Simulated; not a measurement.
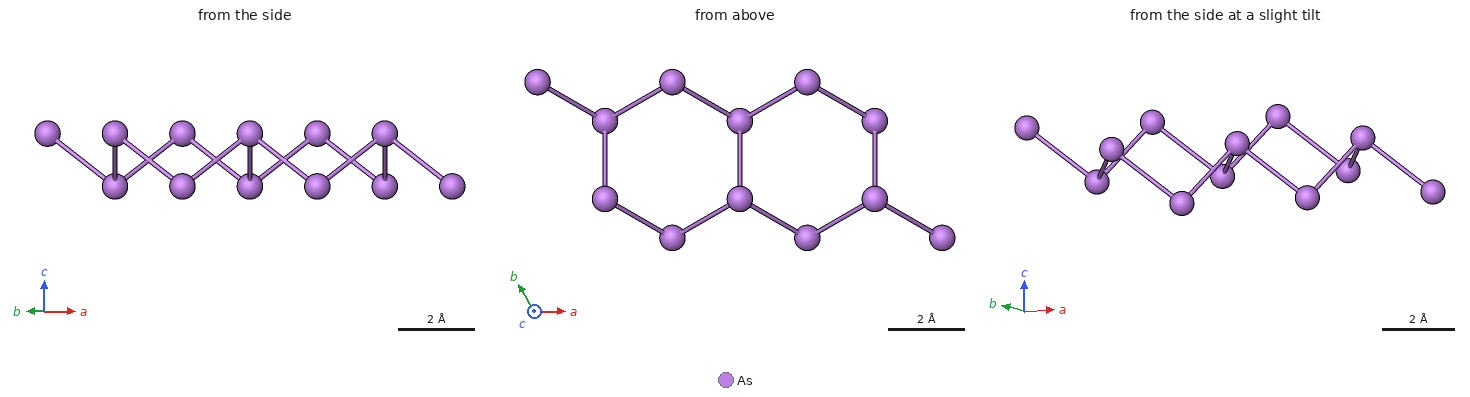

A ball-and-stick picture of a periodic sheet, seen from the side, from above and from the side at a slight tilt. The surface normal points up in side views; the vacuum is left out. 3×2 cells are drawn in the plane, with atoms at the edges repeated.

The cell holds 2 As.

Read the thickness off the scale bar.

About 1.4 Å from the lowest to the highest atom.

Go down through the slab and list the planes.

Two planes: As / As.

What bonds hold it together?

Each As atom has three As in a trigonal pyramidal arrangement at about 2.5 Å around it. The bonds build As layers parallel to the surface.

Source of the structure: a structure type filled with this element by a generator (whether the element takes this form wasn't checked). The picture shows the end point of a geometry optimisation with DFT PBE+D3(BJ), scalar-relativistic, plane waves, PAW.

The PBE+D3(BJ) cell relaxation behind this (2 atoms in its input) took 16 s on one thread (processor not recorded). The program was a development build.
